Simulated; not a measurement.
# CsCaF3 (001), CaF2 faces on W(100): work function and capacitance, part 2 of 5

Aim: how a film of CsCaF3 (001), CaF2 faces changes the work function of W(100), and how thick it looks to a field.

Plane-wave DFT, PBEsol-D3(BJ), built-in PAW.

So far, work function, upper face (eV): step 2 (the bare metal) 4.20.

## (3) Film on the metal, relaxed, 18 atoms, units 1

System of this step: 1 unit of CsCaF3 (001), CaF2 faces on W(100). The cell holds 18 atoms: 10 W, 2 Ca, 5 F and 1 Cs. Its edges and angles: a = 4.520 Å, b = 4.520 Å, c = 31.082 Å, α = 90.0°, β = 90.0°, γ = 90.0°. Regions: metal, 10 atoms (10 W); film, 8 atoms (2 Ca, 5 F and 1 Cs). Vacuum lies along c.

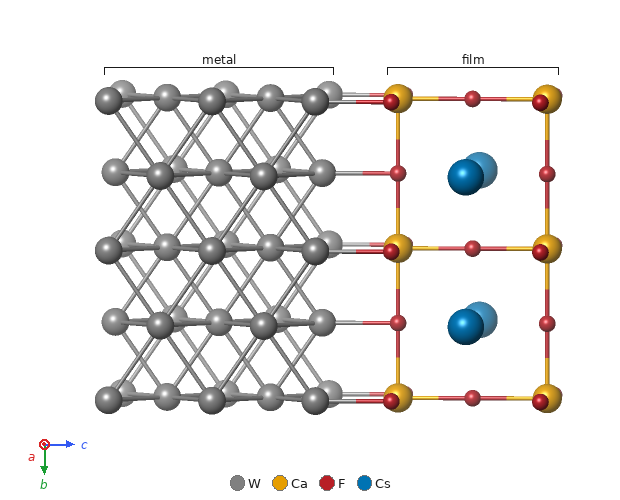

The cell of this step (tungsten grey, calcium orange, fluorine red, caesium blue). 1×2×1 cells are drawn. Some periodic images of atoms are drawn too.

The structure is relaxed first, because levels and dipoles at a surface follow the positions of the outer atoms.

input.yaml reads:

```yaml
crystal:
  lattice:
    - [4.52, 0.0, 0.0]
    - [0.0, 4.52, 0.0]
    - [0.0, 0.0, 31.0822920959]
  atoms:
    - { symbol: W, position: [0.0, 0.0, 0.2895539355] }
    - { symbol: W, position: [0.5, 0.5, 0.2895539355] }
    - { symbol: W, position: [0.0, 0.5, 0.3399266049] }
    - { symbol: W, position: [0.5, 0.0, 0.3399266049] }
    - { symbol: W, position: [0.0, 0.0, 0.3902992743] }
    - { symbol: W, position: [0.5, 0.5, 0.3902992743] }
    - { symbol: W, position: [0.0, 0.5, 0.4406719437] }
    - { symbol: W, position: [0.5, 0.0, 0.4406719437] }
    - { symbol: W, position: [0.0, 0.0, 0.4910446131] }
    - { symbol: W, position: [0.5, 0.5, 0.4910446131] }
    - { symbol: Ca, position: [0.5, 0.0, 0.5650256436] }
    - { symbol: F, position: [0.0, 0.0, 0.5650256436] }
    - { symbol: F, position: [0.5, 0.5, 0.5650256436] }
    - { symbol: Cs, position: [0.0, 0.5, 0.6377358541] }
    - { symbol: F, position: [0.5, 0.0, 0.6377358541] }
    - { symbol: Ca, position: [0.5, 0.0, 0.7104460645] }
    - { symbol: F, position: [0.0, 0.0, 0.7104460645] }
    - { symbol: F, position: [0.5, 0.5, 0.7104460645] }
kpoints:
  mp_grid: { grid: [8, 8, 1] }
hamiltonian:
  xc: pbesol
  dispersion: d3bj
scf:
  occupations: { method: fermi_dirac, width: 0.1 }
  convergence: { dr2_threshold: 1.0e-09 }
efield:
  axis: 3
  dipole_correction: true
  ramp_position: 0.97
  ramp_width: 0.06
relax:
  f_tol: 0.01
  max_steps: 90
  constraints: [{ sites: [0, 1, 2, 3] }]
output:
  write_potential: true
  write_density: true
  volumetric_format: npy
```

The run is started by

```sh
$ dft run input.yaml --threads 4 --pin off --max-ram 8192MiB --backend cpu --events-out ev --progress --plain --runs-dir out
```

Numbers of over 12 decimals in the logs are rounded to 6 here.

The program printed:

```text
[...]
Crystal: 18 atoms, lattice volume = 635.024 Å³
Basis set: ecut = 420 eV, 12447 PW (Γ), exchange–correlation on 64×64×432 points (8 copies of the dense FFT grid, shifted against one another)
Bands: 123, of which v1, the nominal top of the filled ones, is band 102 counted from 1 (101 counted from 0)
Symmetry: 8 space group operations
[...]
k-points: 15 of 64
[...]
SCF iter   1: F=—  HF=-115751.385419 eV  |F-HF|=—  |Δ(HF+E_count)|=         —  Δρ=1.26e-2  dr2=2.28e1  ethr=1.77e-3  p=0.220 e·Å  D=6.27e-2 V/Å  ΔV_dip=-1.95 eV  dr2_dipole=5.69e0  V_vac-E_F(+/−)=2.72/4.67 eV  ⟨swp⟩=10.5  Hψ=9051  notcnv=0
[...]
SCF iter  20: F=-115750.972379 eV  HF=-115750.972379 eV  |F-HF|=8.15e-10  |Δ(HF+E_count)|=  9.31e-10  Δρ=4.14e-7  dr2=9.18e-10  ethr=1.00e-12  p=0.353 e·Å  D=1.00e-1 V/Å  ΔV_dip=-3.12 eV  dr2_dipole=1.22e-10  V_vac-E_F(+/−)=1.16/4.29 eV  ⟨swp⟩=7.4  Hψ=11785  notcnv=0
SCF 1 converged in 20 iterations: F = -115750.972379 eV  dr2 = 9.18e-10
[...]
relax step   1: F+E_penalty+E_count = -115750.97237903 eV  Δ(F+E_penalty+E_count) = +0.000e0 eV  max|allowed force component| = 1.663e0 eV/Å  Δτ_max = 0.0000 Å  (20 SCF iters, accepted)
[...]
SCF iter   1: F=—  HF=-115751.037626 eV  |F-HF|=—  |Δ(HF+E_count)|=         —  Δρ=1.52e-2  dr2=1.35e1  ethr=3.10e-3  p=0.353 e·Å  D=1.00e-1 V/Å  ΔV_dip=-3.12 eV  dr2_dipole=3.09e0  V_vac-E_F(+/−)=1.23/4.35 eV  ⟨swp⟩=6.5  Hψ=5982  notcnv=0  defer=1
[...]
SCF iter  13: F=-115750.661974 eV  HF=-115750.661974 eV  |F-HF|=5.38e-10  |Δ(HF+E_count)|=   5.33e-9  Δρ=1.81e-7  dr2=5.66e-10  ethr=1.00e-12  p=0.314 e·Å  D=8.95e-2 V/Å  ΔV_dip=-2.78 eV  dr2_dipole=8.24e-12  V_vac-E_F(+/−)=1.52/4.30 eV  ⟨swp⟩=9.5  Hψ=10962  notcnv=0
SCF 2 converged in 13 iterations: F = -115750.661974 eV  dr2 = 5.66e-10
relax step   2: F+E_penalty+E_count = -115750.66197367 eV  Δ(F+E_penalty+E_count) = +3.104e-1 eV  max|allowed force component| = 3.024e0 eV/Å  Δτ_max = 0.1921 Å  (13 SCF iters, rejected (line search))
SCF iter   1: F=—  HF=-115751.460051 eV  |F-HF|=—  |Δ(HF+E_count)|=         —  Δρ=9.44e-3  dr2=6.67e0  ethr=3.10e-3  p=0.314 e·Å  D=8.95e-2 V/Å  ΔV_dip=-2.78 eV  dr2_dipole=1.58e0  V_vac-E_F(+/−)=1.47/4.25 eV  ⟨swp⟩=5.9  Hψ=4721  notcnv=0  defer=1
[...]
SCF iter  13: F=-115751.315970 eV  HF=-115751.315970 eV  |F-HF|=5.09e-10  |Δ(HF+E_count)|=   3.06e-9  Δρ=1.26e-7  dr2=5.53e-11  ethr=1.00e-12  p=0.316 e·Å  D=9.00e-2 V/Å  ΔV_dip=-2.80 eV  dr2_dipole=8.15e-15  V_vac-E_F(+/−)=1.51/4.31 eV  ⟨swp⟩=8.8  Hψ=10785  notcnv=0
SCF 3 converged in 13 iterations: F = -115751.315970 eV  dr2 = 5.53e-11
relax step   3: F+E_penalty+E_count = -115751.31596969 eV  Δ(F+E_penalty+E_count) = -3.436e-1 eV  max|allowed force component| = 3.211e-1 eV/Å  Δτ_max = 0.0933 Å  (13 SCF iters, accepted)
[...]
relax step   4: F+E_penalty+E_count = -115751.40213708 eV  Δ(F+E_penalty+E_count) = -8.617e-2 eV  max|allowed force component| = 1.511e-1 eV/Å  Δτ_max = 0.0973 Å  (11 SCF iters, accepted)
[...]
relax step   5: F+E_penalty+E_count = -115751.47709476 eV  Δ(F+E_penalty+E_count) = -7.496e-2 eV  max|allowed force component| = 9.390e-2 eV/Å  Δτ_max = 0.1492 Å  (11 SCF iters, accepted)
[...]
relax step   6: F+E_penalty+E_count = -115751.51450668 eV  Δ(F+E_penalty+E_count) = -3.741e-2 eV  max|allowed force component| = 7.303e-2 eV/Å  Δτ_max = 0.1951 Å  (12 SCF iters, accepted)
[...]
relax step   7: F+E_penalty+E_count = -115751.51498465 eV  Δ(F+E_penalty+E_count) = -4.780e-4 eV  max|allowed force component| = 2.520e-2 eV/Å  Δτ_max = 0.0168 Å  (10 SCF iters, accepted)
SCF iter   1: F=—  HF=-115751.515230 eV  |F-HF|=—  |Δ(HF+E_count)|=         —  Δρ=3.06e-4  dr2=8.41e-3  ethr=2.71e-5  p=0.310 e·Å  D=8.85e-2 V/Å  ΔV_dip=-2.75 eV  dr2_dipole=2.11e-3  V_vac-E_F(+/−)=1.57/4.31 eV  ⟨swp⟩=2.1  Hψ=3111  notcnv=0  defer=8
[...]
SCF iter   9: F=-115751.515113 eV  HF=-115751.515113 eV  |F-HF|=0.00e0  |Δ(HF+E_count)|=   1.06e-9  Δρ=1.51e-7  dr2=1.77e-10  ethr=1.00e-12  p=0.310 e·Å  D=8.85e-2 V/Å  ΔV_dip=-2.75 eV  dr2_dipole=1.40e-13  V_vac-E_F(+/−)=1.57/4.32 eV  ⟨swp⟩=8.7  Hψ=10798  notcnv=0
SCF 8 converged in 9 iterations: F = -115751.515113 eV  dr2 = 1.77e-10
relax step   8: F+E_penalty+E_count = -115751.51511322 eV  Δ(F+E_penalty+E_count) = -1.286e-4 eV  max|allowed force component| = 5.758e-3 eV/Å  Δτ_max = 0.0043 Å  (9 SCF iters, accepted)
NSCF: frozen V_eff on 15 k-points
the band table was solved once a step of the walk had ended and its energy, with any forces and stress, was formed, with the checks that follow a solve (9115 applications of the Hamiltonian). They found nothing against the state; the energy, forces and stress were not computed again (output.eigenvalues in the input reference)
[...]
SCF converged after 9 iterations
Free energy (F): -115751.515113 eV
[...]
Internal energy: -115751.130603 eV  (E = F + TS)
E sigma→0 (E₀):  -115751.322858 eV
Entropy (-TS):   -0.384510 eV (-21.362 meV/atom)
Fermi energy:    5.725560 eV
Dipole field:    D = 0.088455 V/Å  (p = 0.310421 e·Å, saw-weighted, corrected)
Work function:   Φ+ = 1.5678 eV   Φ− = 4.3171 eV
[...]
--- Forces (eV/Å), atoms counted from 1 ---
  atom   1  W      0.00000000     0.00000000     1.74249546
  atom   2  W      0.00000000     0.00000000     1.74249546
  atom   3  W     -0.00000000     0.00000000    -1.76495649
  atom   4  W      0.00000000     0.00000000    -1.73612710
  atom   5  W      0.00000000     0.00000000     0.00347583
  atom   6  W      0.00000000     0.00000000     0.00347583
  atom   7  W     -0.00000000     0.00000000     0.00575763
  atom   8  W      0.00000000     0.00000000     0.00514251
  atom   9  W     -0.00000000     0.00000000    -0.00043659
  atom  10  W     -0.00000000     0.00000000    -0.00043659
  atom  11  Ca     0.00000000     0.00000000     0.00061055
  atom  12  F      0.00000000     0.00000000    -0.00003546
  atom  13  F      0.00000000     0.00000000    -0.00003546
  atom  14  Cs    -0.00000000     0.00000000    -0.00212919
  atom  15  F      0.00000000     0.00000000    -0.00058795
  atom  16  Ca    -0.00000000     0.00000000     0.00235118
  atom  17  F      0.00000000     0.00000000    -0.00054737
  atom  18  F      0.00000000     0.00000000    -0.00054737
  max |Σ_I F_I| component: 3.51e-5 eV/Å
--- Band table (eV; the first three rows and the last of 15) ---
  k-point 0: bands = [... 98 lower, 5.4676, 5.5937, 5.7237, 5.7237, 5.7832, 6.5248, 6.7571, 6.7571, ... 17 higher]
  k-point 1: bands = [... 98 lower, 5.2598, 5.5447, 5.6215, 6.2439, 6.2633, 6.3641, 6.4663, 6.6062, ... 17 higher]
  k-point 2: bands = [... 98 lower, 5.2301, 5.3864, 5.7015, 5.7367, 5.9034, 6.2313, 6.3689, 6.4321, ... 17 higher]
  k-point 14: bands = [... 98 lower, 5.4559, 5.5881, 5.6901, 5.6901, 6.0841, 6.1298, 6.9172, 6.9172, ... 17 higher]
--- Relaxed structure (8 steps of the walk, 7 accepted, 0 SCFs on fresh bases) ---
  F+E_penalty+E_count = -115751.51511322 eV   max|allowed force component| = 5.758e-3 eV/Å
  atoms:
    - { symbol: W, position: [0.0, 0.0, 0.2895539355] }
    - { symbol: W, position: [0.5, 0.5, 0.2895539355] }
    - { symbol: W, position: [0.0, 0.5, 0.339927] }
    - { symbol: W, position: [0.5, 0.0, 0.339927] }
    - { symbol: W, position: [0, 0.0, 0.388582] }
    - { symbol: W, position: [0.5, 0.5, 0.388582] }
    - { symbol: W, position: [0, 0.5, 0.440468] }
    - { symbol: W, position: [0.5, 0.0, 0.440564] }
    - { symbol: W, position: [0, 0.0, 0.484784] }
    - { symbol: W, position: [0.5, 0.5, 0.484784] }
    - { symbol: Ca, position: [0.5, 0.0, 0.554042] }
    - { symbol: F, position: [0, 0.0, 0.555956] }
    - { symbol: F, position: [0.5, 0.5, 0.555956] }
    - { symbol: Cs, position: [0, 0.5, 0.626018] }
    - { symbol: F, position: [0.5, 0.0, 0.625921] }
    - { symbol: Ca, position: [0.5, 0.0, 0.695059] }
    - { symbol: F, position: [0, 0.0, 0.696026] }
    - { symbol: F, position: [0.5, 0.5, 0.696026] }
```

The job ended after 11 min (4 threads of Arm Neoverse N1, shared host; peak memory 2.4 GiB; 44 min of CPU time).

Step by step:

```csv
step,energy less that of the first step (eV),largest force component (eV/Å)
1,0.0000,1.6629
2,0.3104,3.0236
3,-0.3436,0.3211
4,-0.4298,0.1511
5,-0.5047,0.0939
6,-0.5421,0.0730
7,-0.5426,0.0252
8,-0.5427,0.0058
```

Relaxation step 2 was tried and not accepted.

Forces are held to the 8 operations that the run works with; a distortion that breaks them can't arise in this run.

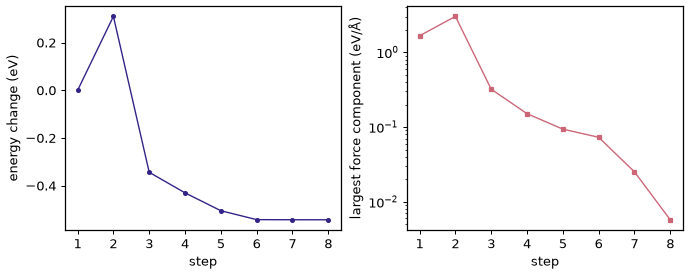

Energy and largest force along the relaxation.

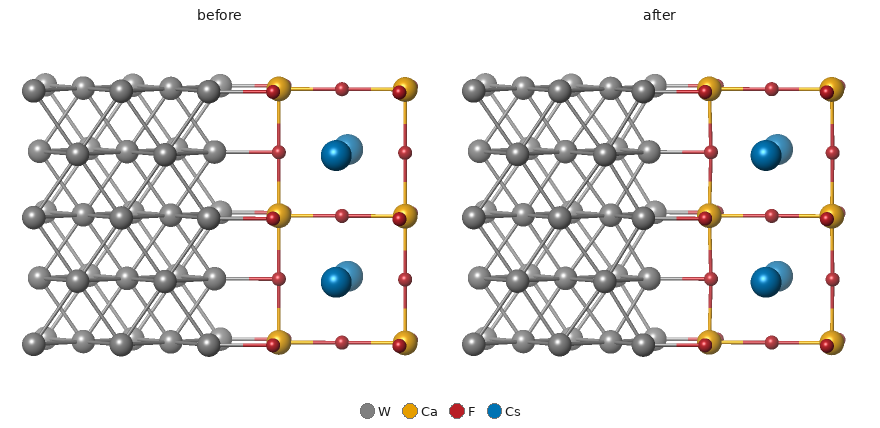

The structure before and after the relaxation, drawn at the same scale.

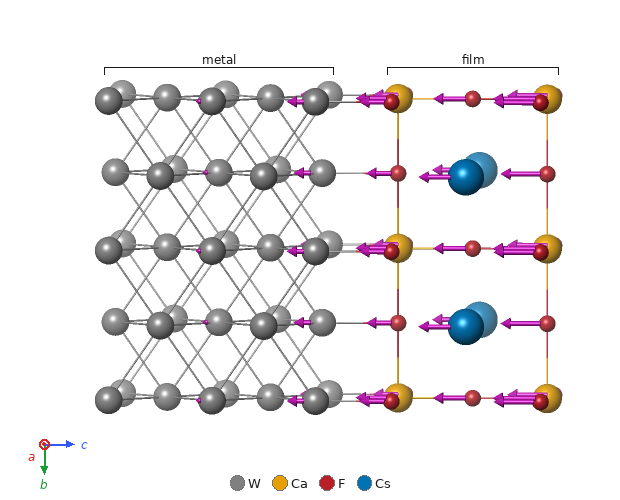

Displacements in the relaxation, exaggerated; the longest in the cell stands for 0.48 Å. 1×2×1 cells are drawn. Some periodic images of atoms are drawn too.

The atoms that moved most (Å):

```csv
atom,dx,dy,dz,length
Ca16,0.000,0.000,-0.478,0.478
F17,0.000,0.000,-0.448,0.448
F18,0.000,0.000,-0.448,0.448
F15,0.000,0.000,-0.367,0.367
Cs14,0.000,0.000,-0.364,0.364
Ca11,0.000,0.000,-0.341,0.341
F13,0.000,0.000,-0.282,0.282
F12,0.000,0.000,-0.282,0.282
```

This step gave:

```
energy at zero smearing        : -115751.3229 eV
work function, upper face      : 1.568 eV
work function, lower face      : 4.317 eV
dipole along the normal        : 0.3104 e·Å
step between the vacuum levels : -2.749 eV
```

Running mean over 1.566 and then 4.52 Å of the planar mean; the ramp of the sawtooth is left out. The electron's electrostatic potential energy less the Fermi level by z:

```csv
z (Å),electron's electrostatic potential energy less the Fermi level (eV)
4,4.30
5,4.18
6,3.13
7,0.123
8,-3.47
9,-7.17
10,-10.6
11,-12.1
12,-12.5
13,-12.6
14,-11.3
15,-9.82
16,-8.27
17,-6.11
18,-4.81
19,-4.63
20,-4.50
21,-3.78
22,-2.37
23,-1.19
24,0.349
25,1.46
26,1.56
27,1.57
```

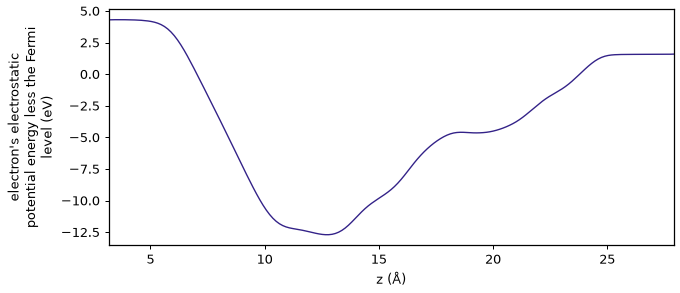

Electron's electrostatic potential energy less the Fermi level against z.

The relaxation took 8 steps and lowered the energy by 0.54 eV; the largest force on the free atoms ends at 0.0058 eV/Å.

The work function is now 1.57 eV, -2.64 eV from the bare metal.

## (4) Atoms held, 18 atoms, units 1, field 0.1 V/Å

A sawtooth potential applies the field, turning back in the middle of the vacuum. With the dipole correction the typed value is the field outside the slab. The induced dipole is small, so the SCF threshold is tight.

input.yaml reads:

```yaml
crystal:
  lattice:
    - [4.52, 0.0, 0.0]
    - [0.0, 4.52, 0.0]
    - [0.0, 0.0, 31.0822920959]
  atoms:
    - { symbol: W, position: [0.0, 0.0, 0.2895539355] }
    - { symbol: W, position: [0.5, 0.5, 0.2895539355] }
    - { symbol: W, position: [0.0, 0.5, 0.3399266049] }
    - { symbol: W, position: [0.5, 0.0, 0.3399266049] }
    - { symbol: W, position: [0.0, 0.0, 0.3885824075] }
    - { symbol: W, position: [0.5, 0.5, 0.3885824075] }
    - { symbol: W, position: [0.0, 0.5, 0.4404683293] }
    - { symbol: W, position: [0.5, 0.0, 0.4405642912] }
    - { symbol: W, position: [0.0, 0.0, 0.48478418] }
    - { symbol: W, position: [0.5, 0.5, 0.48478418] }
    - { symbol: Ca, position: [0.5, 0.0, 0.554042266] }
    - { symbol: F, position: [0.0, 0.0, 0.5559556291] }
    - { symbol: F, position: [0.5, 0.5, 0.5559556291] }
    - { symbol: Cs, position: [0.0, 0.5, 0.6260179914] }
    - { symbol: F, position: [0.5, 0.0, 0.6259210814] }
    - { symbol: Ca, position: [0.5, 0.0, 0.6950592091] }
    - { symbol: F, position: [0.0, 0.0, 0.6960262712] }
    - { symbol: F, position: [0.5, 0.5, 0.6960262712] }
kpoints:
  mp_grid: { grid: [8, 8, 1] }
hamiltonian:
  xc: pbesol
  dispersion: d3bj
scf:
  occupations: { method: fermi_dirac, width: 0.1 }
  convergence: { dr2_threshold: 1.0e-10 }
efield:
  axis: 3
  dipole_correction: true
  ramp_position: 0.97
  ramp_width: 0.06
  amplitude: 0.1
output:
  write_potential: true
  write_density: true
  volumetric_format: npy
```

The program printed:

```text
[...]
Crystal: 18 atoms, lattice volume = 635.024 Å³
Basis set: ecut = 420 eV, 12447 PW (Γ)
Bands: 123, of which v1, the nominal top of the filled ones, is band 102 counted from 1 (101 counted from 0)
Symmetry: 8 space group operations
[...]
k-points: 15 of 64
[...]
SCF iter   1: F=—  HF=-115761.879150 eV  |F-HF|=—  |Δ(HF+E_count)|=         —  Δρ=5.83e-2  dr2=1.27e2  ethr=3.10e-3  p=0.176 e·Å  D=5.03e-2 V/Å  ΔV_dip=-1.56 eV  dr2_dipole=2.32e1  V_vac-E_F(+/−)=7.81/6.52 eV  ⟨swp⟩=11.0  Hψ=9719  notcnv=0
[...]
SCF iter  18: F=-115751.554582 eV  HF=-115751.554582 eV  |F-HF|=1.02e-10  |Δ(HF+E_count)|=  1.16e-10  Δρ=5.57e-8  dr2=1.60e-11  ethr=1.00e-12  p=0.461 e·Å  D=1.31e-1 V/Å  ΔV_dip=-4.08 eV  dr2_dipole=1.35e-13  V_vac-E_F(+/−)=2.50/3.72 eV  ⟨swp⟩=3.0  Hψ=3492  notcnv=0
SCF 1 converged in 18 iterations: F = -115751.554582 eV  dr2 = 1.60e-11
[...]
SCF converged after 18 iterations
Free energy (F): -115751.554582 eV
[...]
Internal energy: -115751.170077 eV  (E = F + TS)
E sigma→0 (E₀):  -115751.362330 eV
Entropy (-TS):   -0.384505 eV (-21.361 meV/atom)
Fermi energy:    5.595653 eV
Dipole field:    D = 0.131365 V/Å  (p = 0.461006 e·Å, saw-weighted, corrected)
Work function:   not extracted (applied field tilts the vacuum); planar V_es + V_field profile in the machine report
[...]
--- Band table (eV; the first three rows and the last of 15) ---
  k-point 0: bands = [... 98 lower, 5.3162, 5.4640, 5.5948, 5.5948, 5.6540, 6.6345, 6.6345, 6.7274, ... 17 higher]
  k-point 1: bands = [... 98 lower, 5.1215, 5.4160, 5.4839, 6.1151, 6.1351, 6.2369, 6.3426, 6.4918, ... 17 higher]
  k-point 2: bands = [... 98 lower, 5.1014, 5.2586, 5.5653, 5.6093, 5.7778, 6.1007, 6.2390, 6.2970, ... 17 higher]
  k-point 14: bands = [... 98 lower, 5.3261, 5.4593, 5.5604, 5.5604, 5.9549, 6.0012, 6.7877, 6.7877, ... 17 higher]
```

Run time: 2.7 min. Hardware: 4 threads; peak memory 2.5 GiB.

In the SCF lines HF is the Harris–Foulkes energy and dr2 the Hartree energy of the density residual, in eV; the loop may stop once dr2 is under the threshold and the program's other checks hold. Hψ counts applications of the Hamiltonian.

This step gave:

* energy at zero smearing: -115751.3623 eV
* dipole along the normal: 0.4610 e·Å

The dipole is 0.461 e·Å.

## (5) Atoms held, 18 atoms, units 1, field -0.1 V/Å

input.yaml, as its differences from that of step 4:

```diff
@@ -37,3 +37,3 @@
   ramp_width: 0.06
-  amplitude: 0.1
+  amplitude: -0.1
 output:
```

The program printed:

```text
[...]
Crystal: 18 atoms, lattice volume = 635.024 Å³
Basis set: ecut = 420 eV, 12447 PW (Γ)
Bands: 123, of which v1, the nominal top of the filled ones, is band 102 counted from 1 (101 counted from 0)
Symmetry: 8 space group operations
[...]
k-points: 15 of 64
[...]
SCF iter   1: F=—  HF=-115761.922243 eV  |F-HF|=—  |Δ(HF+E_count)|=         —  Δρ=5.83e-2  dr2=1.28e2  ethr=3.10e-3  p=-0.177 e·Å  D=-5.03e-2 V/Å  ΔV_dip=1.56 eV  dr2_dipole=2.24e1  V_vac-E_F(+/−)=6.46/7.77 eV  ⟨swp⟩=11.0  Hψ=9675  notcnv=0
[...]
SCF iter  19: F=-115751.492637 eV  HF=-115751.492637 eV  |F-HF|=1.16e-10  |Δ(HF+E_count)|=  5.24e-10  Δρ=1.09e-7  dr2=6.62e-11  ethr=1.00e-12  p=0.153 e·Å  D=4.35e-2 V/Å  ΔV_dip=-1.35 eV  dr2_dipole=2.30e-12  V_vac-E_F(+/−)=0.64/4.86 eV  ⟨swp⟩=20.1  Hψ=9597  notcnv=0
SCF 1 converged in 19 iterations: F = -115751.492637 eV  dr2 = 6.62e-11
[...]
SCF converged after 19 iterations
Free energy (F): -115751.492637 eV
[...]
Internal energy: -115751.107176 eV  (E = F + TS)
E sigma→0 (E₀):  -115751.299906 eV
Entropy (-TS):   -0.385462 eV (-21.415 meV/atom)
Fermi energy:    5.833967 eV
Dipole field:    D = 0.043480 V/Å  (p = 0.152587 e·Å, saw-weighted, corrected)
Work function:   not extracted (applied field tilts the vacuum); planar V_es + V_field profile in the machine report
[...]
--- Band table (eV; the first three rows and the last of 15) ---
  k-point 0: bands = [... 98 lower, 5.5973, 5.7019, 5.8311, 5.8311, 5.8908, 6.2216, 6.8591, 6.8591, ... 17 higher]
  k-point 1: bands = [... 98 lower, 5.3761, 5.6519, 5.7379, 6.3281, 6.3513, 6.3849, 6.4721, 6.5693, ... 17 higher]
  k-point 2: bands = [... 98 lower, 5.3374, 5.4929, 5.8155, 5.8436, 6.0082, 6.3403, 6.4773, 6.5442, ... 17 higher]
  k-point 14: bands = [... 98 lower, 5.5644, 5.6956, 5.7981, 5.7981, 6.1920, 6.2372, 7.0251, 7.0251, ... 17 higher]
```

Wall time 3.1 min (4 threads); peak memory 2.5 GiB.

Numbers from this step:

```yaml
energy_at_zero_smearing: -115751.2999 eV
dipole_along_the_normal: 0.1526 e·Å
```

The dipole is 0.153 e·Å.

(Continued in part 3 of 5.)

[Logs are printed without paths, hosts, clocks, repeated set-up lines and the standing remarks that a program may print on its own settings, such as how far it seeks lower states.]

[Hosts, paths, dates, database ids (printed as entryN), source tags and the programs' standing remarks are cut or masked in the printed files.]

[Maps of the electrostatic potential energy from the program leave out the sawtooth potential of an applied field or a dipole correction, so their vacuum need not be flat; planar profiles and work functions include it.]
